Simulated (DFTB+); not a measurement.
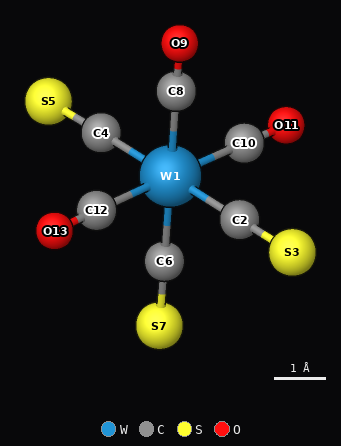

**Figure 1.** The structure as given in the input (ball-and-stick view, seen at a tilt; atoms are numbered from 1 in the order of the input). Sticks mark near contacts.

# C6O3S3W: single-point calculation

The run: single-point calculation of C6O3S3W (mer-W(CS)3(CO)3), SMILES [O+]#[C-]->[W](<-[C-]#[O+])(<-[C-]#[O+])(<-[C-]#[S+])(<-[C-]#[S+])<-[C-]#[S+]. Method and program: GFN1-xTB, R-SCC, dispersion built in (DFTB+ 25.1).

The geometry comes from this level: GFN2-xTB.

## Input (dftb_in.hsd)
```
Geometry = xyzFormat {
  <<< "input.xyz"
}

Hamiltonian = xTB {
  Method = "GFN1-xTB"
  Charge = 0
  SCCTolerance = 0.0001
  Filling = Fermi {
    Temperature [Kelvin] = 300
  }
}

Options {
  WriteResultsTag = Yes
}

ParserOptions {
  ParserVersion = 14
}
```

## File input.xyz
```
13

W     -0.048240    -0.000720     0.000980
C     -0.058240    -0.003600     2.035860
S     -0.066320     0.006620     3.572490
C     -0.027240     0.001940    -2.033900
S      0.015960    -0.002050    -3.570320
C      1.984220     0.008060     0.003200
S      3.520130     0.011570    -0.005810
C     -2.062930    -0.008310    -0.005660
O     -3.202570    -0.011950    -0.004370
C     -0.041590     2.010240     0.007930
O     -0.022930     3.148950     0.016180
C     -0.016870    -2.011320    -0.004920
O      0.026610    -3.149430    -0.011650
```

Launch command:
```bash
dftb+ > dftb.out
```

## What the program printed
```
|  DFTB+ development version (commit: a23bfb2)

Reading input file 'dftb_in.hsd'
Parser version: 14

--------------------------------------------------------------------------------

Processed input in HSD format written to 'dftb_pin.hsd'

Starting initialization...
--------------------------------------------------------------------------------
OpenMP threads:              1
Chosen random seed:          116785880
Current stacksize:           unlimited
Mode:                        Static calculation
Self consistent charges:     Yes
SCC-tolerance:                 0.100000E-03
Max. scc iterations:                    100
Shell resolved Hubbard:      Yes
Spin polarisation:           No
Nr. of up electrons:            33.000000
Nr. of down electrons:          33.000000
Periodic boundaries:         No
Electronic solver:           Relatively robust
Mixer:                       Broyden mixer
Mixing parameter:                  0.200000
Nr. of chrg. vec. in memory:            100
Max. SCC-cycles:                        100
tblite library version:      0.3.0
-> parametrization:          GFN1-xTB
-> repulsion:                Yes
-> dispersion:               Yes
-> halogen bonding:          Yes
-> electrostatics:           Yes
   -> isotropic:             Yes
   -> anisotropic:           No
   -> third-order:           Yes
Electronic temperature:              0.950045E-03 H      0.258520E-01 eV
Initial charges:             Set automatically (system chrg:   0.000E+00)
Included shells:             W:  d, s, p
                             C:  s, p
                             S:  s, p, d
                             O:  s, p
Extra options:
                             Mulliken analysis

--------------------------------------------------------------------------------

***  Geometry step: 0

 iSCC Total electronic   Diff electronic      SCC error
    1   -0.39804636E+02    0.00000000E+00    0.15919583E+01
    2   -0.40255179E+02   -0.39804636E+02    0.12729813E+01
    3   -0.40348254E+02   -0.45054329E+00    0.87115120E+00
    4   -0.40341477E+02   -0.93074419E-01    0.46579867E+00
    5   -0.40347131E+02    0.67766222E-02    0.87631497E-01
    6   -0.40350915E+02   -0.56535567E-02    0.40782625E-01
    7   -0.40351736E+02   -0.37845402E-02    0.18008524E-01
    8   -0.40351915E+02   -0.82044462E-03    0.26769100E-02
    9   -0.40351917E+02   -0.17939326E-03    0.20556257E-02
   10   -0.40351918E+02   -0.20109616E-05    0.13282042E-02
   11   -0.40351919E+02   -0.12387833E-05    0.29334568E-03
   12   -0.40351919E+02   -0.85919327E-06    0.52764020E-04

Total Energy:                      -39.9005981419 H        -1085.7505 eV
Extrapolated to 0K:                -39.9005981419 H        -1085.7505 eV
Total Mermin free energy:          -39.9005981419 H        -1085.7505 eV
Force related energy:              -39.9005981419 H        -1085.7505 eV

--------------------------------------------------------------------------------
--------------------------------------------------------------------------------
SCC                                    +       0.03 ( 77.6%)       0.04 ( 84.0%)
--------------------------------------------------------------------------------
Missing                                +       0.01 ( 22.4%)       0.01 ( 16.0%)
Total                                  =       0.03 (100.0%)       0.05 (100.0%)
--------------------------------------------------------------------------------
```

## File band.out
```
 KPT            1  SPIN            1  KWEIGHT    1.0000000000000000
     1    -25.0547  2.00000
     2    -25.0499  2.00000
     3    -25.0266  2.00000
     4    -23.5867  2.00000
     5    -23.5637  2.00000
     6    -23.5528  2.00000
     7    -18.8563  2.00000
     8    -18.7993  2.00000
     9    -18.7757  2.00000
    10    -17.9303  2.00000
    11    -17.9168  2.00000
    12    -17.8915  2.00000
    13    -17.8589  2.00000
    14    -17.8365  2.00000
    15    -17.8038  2.00000
    16    -17.0107  2.00000
    17    -16.8977  2.00000
    18    -16.8219  2.00000
    19    -15.3619  2.00000
    20    -14.9115  2.00000
    21    -14.8360  2.00000
    22    -14.4693  2.00000
    23    -14.3218  2.00000
    24    -14.2813  2.00000
    25    -14.1827  2.00000
    26    -14.1699  2.00000
    27    -14.1098  2.00000
    28    -13.8769  2.00000
    29    -13.5421  2.00000
    30    -13.3467  2.00000
    31    -11.9125  2.00000
    32    -11.8112  2.00000
    33    -11.7285  2.00000
    34     -9.4481  0.00000
    35     -9.4373  0.00000
    36     -9.2644  0.00000
    37     -9.1731  0.00000
    38     -8.6781  0.00000
    39     -8.6716  0.00000
    40     -8.4800  0.00000
    41     -8.4520  0.00000
    42     -8.0624  0.00000
    43     -6.3366  0.00000
    44     -5.8265  0.00000
    45     -5.4749  0.00000
    46     -4.9312  0.00000
    47     -4.6859  0.00000
    48     -4.4913  0.00000
    49     -2.4343  0.00000
    50     -2.4342  0.00000
    51     -2.4260  0.00000
    52     -2.4259  0.00000
    53     -2.4256  0.00000
    54     -2.4255  0.00000
    55     -0.7955  0.00000
    56     -0.7781  0.00000
    57     -0.6672  0.00000
    58     -0.5386  0.00000
    59     -0.3447  0.00000
    60     -0.2467  0.00000
    61      2.5567  0.00000
    62      3.0927  0.00000
    63     14.1949  0.00000
    64     14.6331  0.00000
    65     15.2133  0.00000
    66     18.8352  0.00000
    67     21.6467  0.00000
    68     22.1831  0.00000
    69     24.5500  0.00000
    70     25.1390  0.00000
    71     28.1807  0.00000
    72     38.2774  0.00000
```

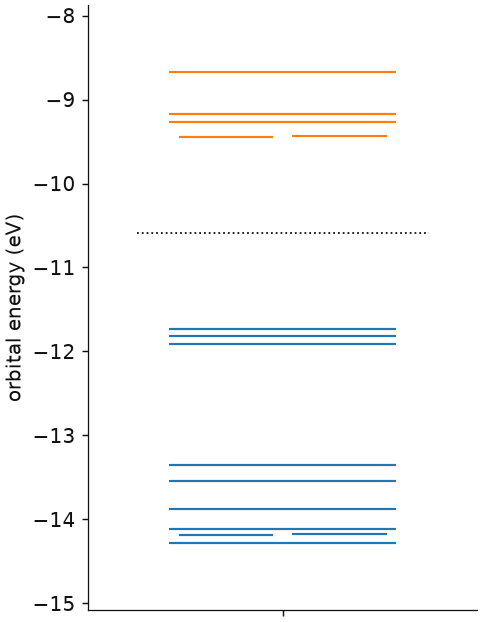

**Figure 2.** Orbital energies near the frontier; the dotted line parts filled from empty levels, and levels within 0.02 eV of each other stand side by side. Highest filled −11.73 eV, lowest empty −9.45 eV, 2.28 eV apart.

## Key numbers

- outcome: converged
- Mermin free energy: −39.900598 hartree
- basis functions: 72
- HOMO: −11.73 eV
- LUMO: −9.45 eV
- dipole moment: 2.03 D
- hardware: 1 thread of Intel Xeon (Sapphire Rapids), 32 GiB of memory available, shared host
- peak memory: 0.074 GiB

## Notes

Settings noted for this run: scf_conv.

Run time: the DFTB+ run behind this (13 atoms in its input) needed 0.1 s (wall time) on one thread of Intel Xeon Platinum 8488C (Sapphire Rapids). The machine was shared with other jobs.
